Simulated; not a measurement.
# CH7BSi2: atomisation energy, by script

The task is an atomisation energy, for CH7BSi2. SMILES: BC1[SiH2][SiH2]1.

All numbers are computed with an electronic-structure code, driven from Python. Level of theory: CAM-B3LYP/aug-cc-pVDZ.

## 1. The structure

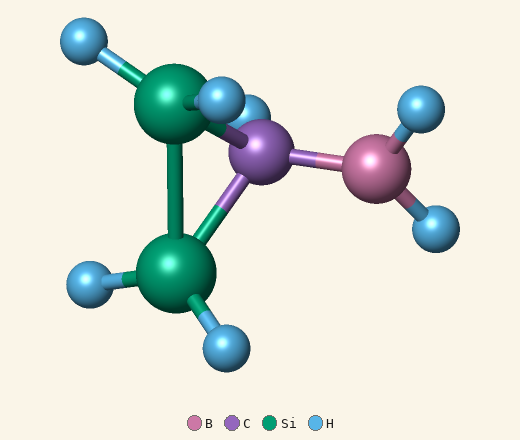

The structure that the script starts from, seen from a chosen angle (boron pink, carbon purple, silicon teal, hydrogen blue).

No structure file is read: the coordinates are typed or built in the script.

## 2. The code

Input file ch7bsi2.py:

```python
from collections import Counter

import dft as az


def single_point(molecule, charge=0, unpaired=0):
    calc = (
        molecule.calculation()
        .basis(gaussian="aug-cc-pVDZ")
        .functional("cam_b3lyp")
    )
    if charge:
        calc = calc.charge(charge)
    if unpaired:
        calc = calc.spin("collinear", total=unpaired)
    report = calc.run(threads=1, pin="off").report
    if report["published_state_doubts"]:
        print("  doubts:", report["published_state_doubts"])
    return report["free_energy_ev"]

GEOMETRY = """
B    -0.78970    1.42010   -0.12850
C    -0.66330   -0.11440   -0.18780
Si    0.29950   -0.78600    1.20420
Si    1.00390   -0.60970   -0.98170
H    -1.04570    2.05060   -1.15780
H    -0.96780    2.03550    0.89380
H    -1.51040   -0.71550   -0.48790
H    -0.00080   -2.13530    1.61220
H     0.97550    0.24120    2.11540
H     1.89330    0.46670   -1.20090
H     0.87060   -1.91020   -1.66040
"""


def main() -> None:
    molecule = az.Crystal.molecule()
    for line in GEOMETRY.strip().splitlines():
        symbol, *xyz = line.split()
        molecule = molecule.atom(symbol, [float(v) for v in xyz])

    unpaired = {"B": 1, "C": 2, "Si": 2, "H": 1}
    counts = Counter(site.symbol for site in molecule.cartesian_sites)
    atom_energy = {s: single_point(az.Crystal.molecule().atom(s, (0, 0, 0)), 0, unpaired[s]) for s in counts}
    whole = single_point(molecule, 0, 0)
    for s, e in atom_energy.items():
        print(f"{s:2s} x{counts[s]}  {e:14.5f} eV")
    print(f"CH7BSi2: {whole:.5f} eV")
    split = sum(counts[s] * e for s, e in atom_energy.items()) - whole
    print(f"atomisation energy (no zero-point term): {96.485332 * split:.1f} kJ/mol, {split / sum(counts.values()):.3f} eV an atom")


if __name__ == "__main__":
    main()
```

## 3. The input behind the calls

The engine receives this input (first run):

```yaml
crystal:
  periodic: [false, false, false]
  atoms:
    - { symbol: B, position_ang: [0.0, 0.0, 0.0] }
basis:
  gaussian:
    orbitals: aug-cc-pVDZ
hamiltonian:
  xc: cam_b3lyp
magnetization:
  spin_polarized: true
  initial_magnetization: 1.0
```

## 4. Running it

Run with:

```sh
$ python ch7bsi2.py
```

Output:

```text
B  x1      -670.44106 eV
C  x1     -1029.45098 eV
Si x2     -7874.28055 eV
H  x7       -13.55985 eV
CH7BSi2: -17578.85321 eV
atomisation energy (no zero-point term): 3423.4 kJ/mol, 3.226 eV an atom
```

Run time: 11 s. Hardware: 1 thread of Arm Neoverse V2, shared host; peak memory 0.49 GiB.

## 5. Inputs of later runs

The engine's inputs for some of the other runs:

Run 2, against run 1:

```diff
@@ -4 +4 @@
-    - { symbol: B, position_ang: [0.0, 0.0, 0.0] }
+    - { symbol: C, position_ang: [0.0, 0.0, 0.0] }
@@ -12 +12 @@
-  initial_magnetization: 1.0
+  initial_magnetization: 2.0
```

Run 3, against run 1:

```diff
@@ -4 +4 @@
-    - { symbol: B, position_ang: [0.0, 0.0, 0.0] }
+    - { symbol: Si, position_ang: [0.0, 0.0, 0.0] }
@@ -12 +12 @@
-  initial_magnetization: 1.0
+  initial_magnetization: 2.0
```

Run 5, against run 1:

```diff
@@ -4 +4,11 @@
-    - { symbol: B, position_ang: [0.0, 0.0, 0.0] }
+    - { symbol: B, position_ang: [-0.7897, 1.4201, -0.1285] }
+    - { symbol: C, position_ang: [-0.6633, -0.1144, -0.1878] }
+    - { symbol: Si, position_ang: [0.2995, -0.786, 1.2042] }
+    - { symbol: Si, position_ang: [1.0039, -0.6097, -0.9817] }
+    - { symbol: H, position_ang: [-1.0457, 2.0506, -1.1578] }
+    - { symbol: H, position_ang: [-0.9678, 2.0355, 0.8938] }
+    - { symbol: H, position_ang: [-1.5104, -0.7155, -0.4879] }
+    - { symbol: H, position_ang: [-0.0008, -2.1353, 1.6122] }
+    - { symbol: H, position_ang: [0.9755, 0.2412, 2.1154] }
+    - { symbol: H, position_ang: [1.8933, 0.4667, -1.2009] }
+    - { symbol: H, position_ang: [0.8706, -1.9102, -1.6604] }
@@ -10,3 +19,0 @@
-magnetization:
-  spin_polarized: true
-  initial_magnetization: 1.0
```

## 6. The engine's runs

From the records of these 5 runs:

```
run   system  unpaired or total moment  energy (eV)  <S²>  SCF cycles  CPU time (s)
  1        B                         1    -670.4411  0.75          13          0.21
  2        C                         2   -1029.4510  2.00          13          0.19
  3       Si                         2   -7874.2805  2.00          11          0.32
  4        H                         1     -13.5598  0.75          10          0.09
  5  CH7BSi2                   not set  -17578.8532  0.00          17            10
```

Totals carry meaning only in balanced differences at one level of theory.

## 7. Results

```
                         quantity          value
atomisation energy, no zero point  3423.4 kJ/mol
                    runs compared              5
```

In words: Zero-point motion and spin-orbit terms of the atoms are left out, and both would lower it. 3423.4 kJ/mol from the electronic energies, without the zero-point term. The geometry is a force-field or estimated start, not a minimum of this method, and the basis set is short of its limit. All parts are taken at fixed geometry, without zero-point energy. For Al to Cl the sets with a tight d function, cc-pV(X+d)Z, are usual.
